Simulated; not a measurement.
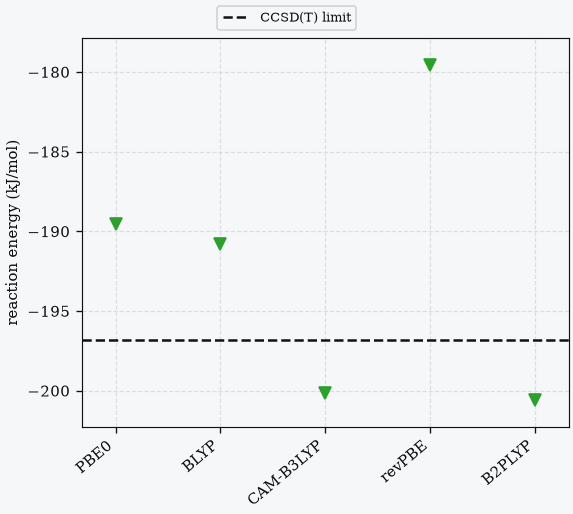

Electronic reaction energy of B₂H₂F₂ (FBBF) + GeH₄O ([OH][GeH3]) → BGeH₄OF (FB[O][GeH3]) + BH₂F (BF) (SMILES in brackets) at several levels (functionals in def2-TZVPP unless a basis is named), isolated molecules at PBE0-D4 triple-zeta geometries, minima by their frequencies, no zero-point or thermal terms. The line is frozen-core CCSD(T) at the basis limit (MP2 extrapolated from triple and quadruple zeta, plus CCSD(T) less MP2 in a smaller set). B2PLYP holds a correlation term that converges slowly with the basis, so part of the distance to the limit is basis error. No dispersion term is added to B2PLYP.

> What range do the values span, the line included?

From −200.6 kJ/mol (B2PLYP) to −179.6 kJ/mol (revPBE).

> Which level comes closest to the line (CCSD(T) limit), and which misses most?

Closest CAM-B3LYP (−200.1 kJ/mol), against −196.8 kJ/mol; farthest revPBE (−179.6 kJ/mol).

Note: no scalar relativity up to krypton; outer-core shells are correlated without core-valence functions, which makes the correlated values less sure; one conformer of each flexible molecule.
